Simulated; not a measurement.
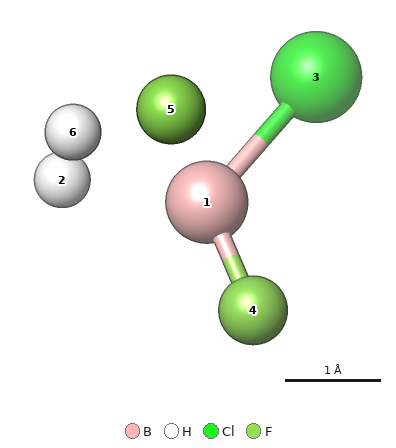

Figure 1. The input geometry (ball-and-stick view, seen at a tilt; atoms are numbered from 1 in the order of the input). Bond lengths as drawn: B–Cl 1.86 Å and B–F 1.32 Å.

# BH$_{2}$ClF$_{2}$: geometry relaxation

The run: geometry relaxation of BH$_{2}$ClF$_{2}$. Method and program: RKS PBE-D4/6-31G*.

The input holds or restrains some coordinates. It belongs to a series of runs on one base structure; here: pulled along the bonds that form and break, towards end B. Figures and captions count atoms from 1; the log counts them from 0 in places.

The input:
```yaml
crystal:
  periodic: [false, false, false]
  atoms:
    - { symbol: B, position_ang: [0.0, 0.0, 0.0] }
    - { symbol: H, position_ang: [0.0, 0.0, 1.54] }
    - { symbol: Cl, position_ang: [1.6108, 0.0, -0.93] }
    - { symbol: F, position_ang: [-1.1431, 0.0, -0.66] }
    - { symbol: F, position_ang: [0.3407, -1.4991, 0.5108] }
    - { symbol: H, position_ang: [0.1923, -0.8459, 1.4996] }
basis:
  gaussian: { orbitals: "6-31G*" }
hamiltonian:
  xc: pbe
  dispersion: d4
relax:
  f_tol: 0.15
  max_steps: 25
  restrain:
    - { distance: [0, 4], at: 1.32, k: 30.0 }
    - { distance: [5, 1], at: 0.66, k: 30.0 }
    - { distance: [0, 1], at: 2.39, k: 30.0 }
    - { distance: [5, 4], at: 2.12, k: 30.0 }
```

Machine: 1 thread of Intel Xeon @ 2.50GHz (Skylake/Cascade Lake), 32 GiB of memory available, shared host.

Launch command:
```bash
dft run input.yaml --threads 1 --pin off --max-ram 2048MiB --backend cpu --events-out ev --progress --plain --runs-dir out
```

Log:
```
The last accepted step is kept in [file] (removed where the run ends without a failure and the disk answers)
Engine: dft, x86_64-unknown-linux-gnu
Functional definition: PBE
  parameter kappa = 0.804
  parameter beta = 0.06672455060314922
  exchange = pbe_x(kappa = kappa, mu = beta*pi^2/3)
  correlation = pbe_c(beta = beta)
716 factors; their error is unknown
mean field evaluation 1: about -18651.2668 eV, gradient 3.4e1 eV
mean field evaluation 2: about -18643.7575 eV, gradient 7.7e1 eV
mean field evaluation 4: about -18653.1099 eV, gradient 3.9e0 eV
mean field evaluation 8: about -18653.0917 eV, gradient 2.0e-1 eV
mean field evaluation 16: about -18653.0917 eV, gradient 2.2e-5 eV
mean field -18653.09174785 eV, -685.4884782140 hartree, gradient 2.2e-5 eV, S^2 0.000000; 0 other end points of the search recorded, 0 dependent functions left out
the calculation of the forces begins
reference -18653.09176832 eV, -685.4884789660 hartree; 21, 21 occupied and 47, 47 virtual orbitals, 716 factors
relax step   1: F+E_penalty+E_count = -18653.18309643 eV  Δ(F+E_penalty+E_count) = +0.000e0 eV  max|allowed force component| = 3.487e0 eV/Å  E_restraint = 25.69184965 eV  max|allowed force component, restraints' pulls added| = 2.589e1 eV/Å  Δτ_max = 0.0000 Å  (26 SCF iters, accepted)
  distance B 0 - F 4 = 1.6200 Å
  distance H 5 - H 1 = 0.8684 Å
  distance B 0 - H 1 = 1.5400 Å
  distance H 5 - F 4 = 1.1943 Å
these checks for a lower state are left out or cut short: starts, cluster_reference, orbital_swaps, neighbouring_geometries, increment
716 factors; their error is unknown
mean field -18653.92537530 eV, -685.5191134577 hartree, gradient 1.4e-5 eV, S^2 0.000000; 0 other end points of the search recorded, 0 dependent functions left out
the calculation of the forces begins
reference -18653.92539607 eV, -685.5191142208 hartree; 21, 21 occupied and 47, 47 virtual orbitals, 716 factors
relax step   2: F+E_penalty+E_count = -18654.02008985 eV  Δ(F+E_penalty+E_count) = -8.370e-1 eV  max|allowed force component| = 5.563e0 eV/Å  E_restraint = 10.95604965 eV  max|allowed force component, restraints' pulls added| = 1.884e1 eV/Å  Δτ_max = 0.1976 Å  (33 SCF iters, accepted)
  distance B 0 - F 4 = 1.5456 Å
  distance H 5 - H 1 = 0.7878 Å
  distance B 0 - H 1 = 1.8732 Å
  distance H 5 - F 4 = 1.4906 Å
these checks for a lower state are left out or cut short: starts, cluster_reference, orbital_swaps, neighbouring_geometries, increment
716 factors; their error is unknown
mean field evaluation 32: about -18655.2287 eV, gradient 2.6e-5 eV
mean field -18655.22871993 eV, -685.5670104892 hartree, gradient 2.6e-5 eV, S^2 0.000000; 0 other end points of the search recorded, 0 dependent functions left out
the calculation of the forces begins
reference -18655.22874023 eV, -685.5670112354 hartree; 21, 21 occupied and 47, 47 virtual orbitals, 716 factors
relax step   3: F+E_penalty+E_count = -18655.32202089 eV  Δ(F+E_penalty+E_count) = -1.302e0 eV  max|allowed force component| = 4.477e0 eV/Å  E_restraint = 2.57962891 eV  max|allowed force component, restraints' pulls added| = 9.242e0 eV/Å  Δτ_max = 0.1950 Å  (32 SCF iters, accepted)
  distance B 0 - F 4 = 1.4121 Å
  distance H 5 - H 1 = 0.6981 Å
  distance B 0 - H 1 = 2.1453 Å
  distance H 5 - F 4 = 1.8003 Å
these checks for a lower state are left out or cut short: starts, cluster_reference, orbital_swaps, neighbouring_geometries, increment
716 factors; their error is unknown
mean field -18656.11776057 eV, -685.5996821300 hartree, gradient 9.2e-6 eV, S^2 0.000000; 0 other end points of the search recorded, 0 dependent functions left out
the calculation of the forces begins
reference -18656.11778096 eV, -685.5996828794 hartree; 21, 21 occupied and 47, 47 virtual orbitals, 716 factors
relax step   4: F+E_penalty+E_count = -18656.20962206 eV  Δ(F+E_penalty+E_count) = -8.876e-1 eV  max|allowed force component| = 2.077e0 eV/Å  E_restraint = 0.12229178 eV  max|allowed force component, restraints' pulls added| = 2.986e0 eV/Å  Δτ_max = 0.1947 Å  (33 SCF iters, accepted)
  distance B 0 - F 4 = 1.3094 Å
  distance H 5 - H 1 = 0.7014 Å
  distance B 0 - H 1 = 2.3729 Å
  distance H 5 - F 4 = 2.0423 Å
these checks for a lower state are left out or cut short: starts, cluster_reference, orbital_swaps, neighbouring_geometries, increment
716 factors; their error is unknown
mean field -18656.25432995 eV, -685.6047009623 hartree, gradient 9.0e-6 eV, S^2 0.000000; 0 other end points of the search recorded, 0 dependent functions left out
the calculation of the forces begins
reference -18656.25435071 eV, -685.6047017251 hartree; 21, 21 occupied and 47, 47 virtual orbitals, 716 factors
relax step   5: F+E_penalty+E_count = -18656.34651405 eV  Δ(F+E_penalty+E_count) = -1.369e-1 eV  max|allowed force component| = 2.392e0 eV/Å  E_restraint = 0.16362508 eV  max|allowed force component, restraints' pulls added| = 3.898e0 eV/Å  Δτ_max = 0.1948 Å  (34 SCF iters, accepted)
  distance B 0 - F 4 = 1.3733 Å
  distance H 5 - H 1 = 0.7402 Å
  distance B 0 - H 1 = 2.4267 Å
  distance H 5 - F 4 = 2.1368 Å
these checks for a lower state are left out or cut short: starts, cluster_reference, orbital_swaps, neighbouring_geometries, increment
716 factors; their error is unknown
mean field -18656.45494725 eV, -685.6120735121 hartree, gradient 2.6e-5 eV, S^2 0.000000; 0 other end points of the search recorded, 0 dependent functions left out
the calculation of the forces begins
reference -18656.45496796 eV, -685.6120742730 hartree; 21, 21 occupied and 47, 47 virtual orbitals, 716 factors
relax step   6: F+E_penalty+E_count = -18656.54770056 eV  Δ(F+E_penalty+E_count) = -2.012e-1 eV  max|allowed force component| = 1.190e0 eV/Å  E_restraint = 0.07346751 eV  max|allowed force component, restraints' pulls added| = 1.423e0 eV/Å  Δτ_max = 0.2000 Å  (33 SCF iters, accepted)
  distance B 0 - F 4 = 1.3414 Å
  distance H 5 - H 1 = 0.7208 Å
  distance B 0 - H 1 = 2.4083 Å
  distance H 5 - F 4 = 2.1401 Å
these checks for a lower state are left out or cut short: starts, cluster_reference, orbital_swaps, neighbouring_geometries, increment
716 factors; their error is unknown
mean field evaluation 64: about -18656.4489 eV, gradient 8.2e-6 eV
mean field -18656.44887650 eV, -685.6118504160 hartree, gradient 8.2e-6 eV, S^2 0.000000; 0 other end points of the search recorded, 0 dependent functions left out
the calculation of the forces begins
reference -18656.44889691 eV, -685.6118511661 hartree; 21, 21 occupied and 47, 47 virtual orbitals, 716 factors
relax step   7: F+E_penalty+E_count = -18656.54010109 eV  Δ(F+E_penalty+E_count) = +7.599e-3 eV  max|allowed force component| = 1.057e0 eV/Å  E_restraint = 0.07173409 eV  max|allowed force component, restraints' pulls added| = 1.015e0 eV/Å  Δτ_max = 0.1951 Å  (33 SCF iters, rejected (line search))
  distance B 0 - F 4 = 1.3345 Å
  distance H 5 - H 1 = 0.7254 Å
  distance B 0 - H 1 = 2.3883 Å
  distance H 5 - F 4 = 2.1372 Å
these checks for a lower state are left out or cut short: starts, cluster_reference, orbital_swaps, neighbouring_geometries, increment
716 factors; their error is unknown
mean field -18656.47736276 eV, -685.6128972670 hartree, gradient 1.0e-5 eV, S^2 0.000000; 0 other end points of the search recorded, 0 dependent functions left out
the calculation of the forces begins
reference -18656.47738307 eV, -685.6128980134 hartree; 21, 21 occupied and 47, 47 virtual orbitals, 716 factors
relax step   8: F+E_penalty+E_count = -18656.57000563 eV  Δ(F+E_penalty+E_count) = -2.231e-2 eV  max|allowed force component| = 1.508e0 eV/Å  E_restraint = 0.04622873 eV  max|allowed force component, restraints' pulls added| = 1.671e-1 eV/Å  Δτ_max = 0.0976 Å  (28 SCF iters, accepted)
  distance B 0 - F 4 = 1.3261 Å
  distance H 5 - H 1 = 0.7134 Å
  distance B 0 - H 1 = 2.3976 Å
  distance H 5 - F 4 = 2.1317 Å
these checks for a lower state are left out or cut short: starts, cluster_reference, orbital_swaps, neighbouring_geometries, increment
716 factors; their error is unknown
mean field -18656.47663852 eV, -685.6128706515 hartree, gradient 9.7e-6 eV, S^2 0.000000; 0 other end points of the search recorded, 0 dependent functions left out
the calculation of the forces begins
reference -18656.47665882 eV, -685.6128713976 hartree; 21, 21 occupied and 47, 47 virtual orbitals, 716 factors
relax step   9: F+E_penalty+E_count = -18656.56916740 eV  Δ(F+E_penalty+E_count) = +8.382e-4 eV  max|allowed force component| = 1.596e0 eV/Å  E_restraint = 0.04294176 eV  max|allowed force component, restraints' pulls added| = 3.349e-2 eV/Å  Δτ_max = 0.0295 Å  (28 SCF iters, accepted)
  distance B 0 - F 4 = 1.3251 Å
  distance H 5 - H 1 = 0.7115 Å
  distance B 0 - H 1 = 2.3979 Å
  distance H 5 - F 4 = 2.1310 Å
716 factors; their error is unknown
mean field evaluation 96: about -18656.4766 eV, gradient 3.7e-5 eV
```

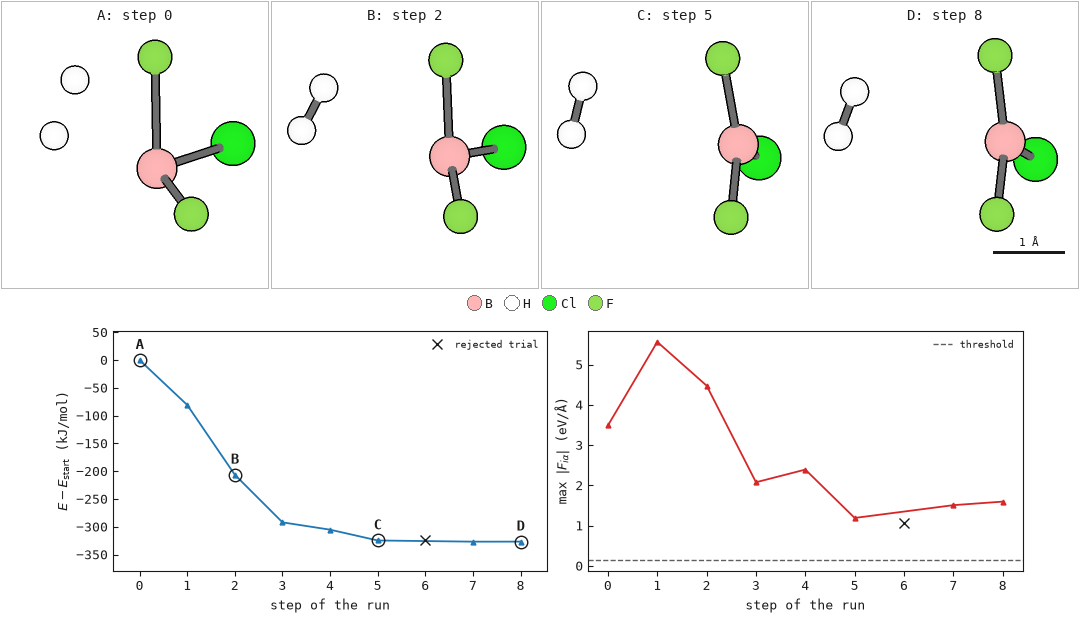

Figure 2. Frames of the restrained relaxation (ball-and-stick view, seen at a tilt) above the curves, on which the letters mark them (the first geometry is step 0 here and step 1 in the log).

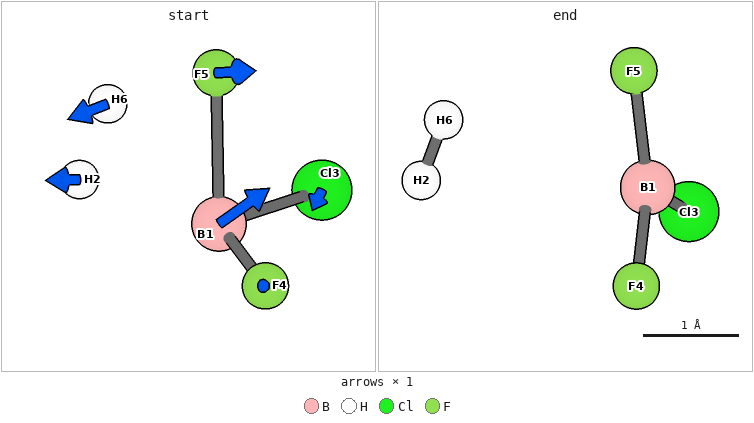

Figure 3. Before (left) and after (right) the restrained relaxation, at one scale (ball-and-stick view, seen at a tilt). The blue arrows give the displacements, at true length. The atom that moves furthest after the best rigid fit is B1 (0.68 Å). By element the largest moves are B 0.68 Å, F 0.52 Å, H 0.47 Å, Cl 0.27 Å. Distances before and after: B1–F5 1.620 → 1.325 Å, H2–H6 0.868 → 0.712 Å, B1–Cl3 1.860 → 1.759 Å, B1–F4 1.320 → 1.325 Å. Among the angles that change: Cl3–B1–F5 88.6° → 120.2°, F4–B1–F5 109.9° → 119.8°. The energy falls by 326.7 kJ/mol in 8 geometry steps. Largest force component: 3.5 eV/Å at the start, 1.6 eV/Å at the end. The line search rejected the trial step at point 6 (counted from 0) and went back. (Atoms are counted from 1 in the order of the input.)

```
mean field -18656.47663852 eV, -685.6128706515 hartree, gradient 1.1e-5 eV, S^2 0.000000; 1 other end points of the search recorded, 0 dependent functions left out
the calculation of the forces begins
reference -18656.47665882 eV, -685.6128713976 hartree; 21, 21 occupied and 47, 47 virtual orbitals, 716 factors
Total energy: -18656.56918770 eV, -685.6162717713 hartree
Atom 0 at     0.109482    -0.526045    -0.404680 Å, force     0.003600     0.073803    -0.276831 eV/Å
Atom 1 at     0.057385     0.145122     1.896762 Å, force    -0.203663     1.596069     0.309217 eV/Å
Atom 2 at     1.598863     0.278320    -0.881209 Å, force     0.033494     0.012701    -0.013542 eV/Å
Atom 3 at    -1.057139     0.070684    -0.602318 Å, force    -0.015257    -0.014663     0.009320 eV/Å
Atom 4 at     0.144540    -1.753469     0.093307 Å, force    -0.012793    -0.320639    -0.216200 eV/Å
Atom 5 at     0.147571    -0.559612     1.858538 Å, force     0.194618    -1.347271     0.188037 eV/Å
Dipole moment:    -0.041210    -0.022723     0.057945 e Å
```

Trajectory as extended XYZ (Å, eV, eV/Å), 9 frames, from step=1 to step=9:
```
6
Properties=species:S:1:pos:R:3:forces:R:3 step=1 energy=-18653.18310
B     0.0000    0.0000    0.0000    2.2520  -3.2580   0.0292
H     0.0000    0.0000    1.5400   -0.7025   3.4874  -0.1849
Cl    1.6108    0.0000   -0.9300   -0.7280   1.8698   0.2424
F    -1.1431    0.0000   -0.6600   -0.1800   0.9018   0.5839
F     0.3407   -1.4991    0.5108   -0.8421  -2.0965  -0.0642
H     0.1923   -0.8459    1.4996    0.2006  -0.9045  -0.6065
6
Properties=species:S:1:pos:R:3:forces:R:3 step=2 energy=-18654.02009
B     0.0335   -0.1112   -0.1316    2.1612  -5.5633  -0.6908
H    -0.0006    0.0153    1.7370   -0.2200   1.2362   0.5821
Cl    1.6289    0.0282   -0.9531   -0.3972   2.0768   0.0014
F    -1.1587    0.0109   -0.6725    0.0641   1.1602   0.7184
F     0.3286   -1.5442    0.3666   -1.4697   0.5190  -0.8545
H     0.1690   -0.7441    1.6140   -0.1384   0.5711   0.2434
6
Properties=species:S:1:pos:R:3:forces:R:3 step=3 energy=-18655.32202
B     0.0686   -0.2571   -0.2561    0.8482  -4.4770  -1.0296
H    -0.0050    0.0285    1.8689   -0.5792   2.6074   0.9338
Cl    1.6351    0.0617   -0.9592    0.4493   2.1560  -0.5088
F    -1.1591    0.0297   -0.6619    0.4944   0.8836   0.6406
F     0.3090   -1.5661    0.2159   -1.6317   0.5802  -0.1319
H     0.1521   -0.6417    1.7529    0.4189  -1.7502   0.0958
6
Properties=species:S:1:pos:R:3:forces:R:3 step=4 energy=-18656.20962
B     0.0909   -0.4061   -0.3794   -0.0297  -0.4355  -1.2073
H    -0.0173    0.0793    1.9408   -0.5033   2.0770   0.4682
Cl    1.6536    0.1330   -0.9699    0.0201   1.3205  -0.3390
F    -1.1392    0.0549   -0.6337    0.9197   0.2758   0.2868
F     0.2596   -1.6069    0.1147   -0.8579  -1.5442   0.6524
H     0.1532   -0.5991    1.8879    0.4511  -1.6936   0.1389
6
Properties=species:S:1:pos:R:3:forces:R:3 step=5 energy=-18656.34651
B     0.0735   -0.5335   -0.5258    2.3917  -1.3512   2.0648
H    -0.0250    0.1233    1.8082   -0.0922   0.4358   0.3149
Cl    1.6405    0.2666   -0.8917   -0.7889  -0.2847  -0.3806
F    -1.0483    0.1055   -0.5058   -1.1961   0.5163  -0.6622
F     0.1804   -1.7306    0.1386   -0.3878   0.7918  -1.6074
H     0.1797   -0.5763    1.9369    0.0734  -0.1080   0.2706
6
Properties=species:S:1:pos:R:3:forces:R:3 step=6 energy=-18656.54770
B     0.0747   -0.5245   -0.4602   -0.0066  -0.4257   0.6144
H     0.0835    0.1330    1.8567   -0.2475   1.1902   0.2338
Cl    1.5968    0.2955   -0.7744   -0.0815   0.0183  -0.2441
F    -1.0972    0.0510   -0.6919    0.1665  -0.0185  -0.1873
F     0.0950   -1.7332    0.1212   -0.0418   0.1304  -0.7277
H     0.2478   -0.5669    1.9090    0.2109  -0.8947   0.3108
6
Properties=species:S:1:pos:R:3:forces:R:3 step=7 energy=-18656.54010 accepted=F
B     0.1031   -0.4788   -0.3939    0.6286  -0.6015  -0.7737
H     0.0274    0.1081    1.9199   -0.1909   1.0571   0.2262
Cl    1.6210    0.2739   -0.9668   -0.5389  -0.1316   0.3662
F    -1.0648    0.0591   -0.6855   -0.1283   0.2976   0.1763
F     0.1384   -1.7062    0.1289    0.0560   0.1140  -0.2366
H     0.1755   -0.6010    1.9578    0.1736  -0.7356   0.2416
6
Properties=species:S:1:pos:R:3:forces:R:3 step=8 energy=-18656.57001
B     0.1022   -0.5272   -0.4139    0.0134   0.0583  -0.1201
H     0.0637    0.1482    1.8863   -0.2147   1.5080   0.2974
Cl    1.6047    0.2815   -0.8525   -0.0874  -0.0116  -0.0505
F    -1.0696    0.0622   -0.6082    0.0772   0.0207  -0.0620
F     0.1337   -1.7525    0.0920    0.0111  -0.3186  -0.2756
H     0.1660   -0.5572    1.8567    0.2004  -1.2568   0.2109
6
Properties=species:S:1:pos:R:3:forces:R:3 step=9 energy=-18656.56917
B     0.1095   -0.5260   -0.4047    0.0036   0.0738  -0.2768
H     0.0574    0.1451    1.8968   -0.2037   1.5961   0.3092
Cl    1.5989    0.2783   -0.8812    0.0335   0.0127  -0.0135
F    -1.0571    0.0707   -0.6023   -0.0153  -0.0147   0.0093
F     0.1445   -1.7535    0.0933   -0.0128  -0.3206  -0.2162
H     0.1476   -0.5596    1.8585    0.1946  -1.3473   0.1880
```

Results in brief:

```tsv
quantity	value
outcome	converged under the restraints of the input
total energy	−18656.5692 eV
mean-field energy	−18656.4767 eV
largest force (length of the vector) at the end, held atoms and coordinates included	1.638 eV/Å
wall time	17 s
peak memory	0.14 GiB
```
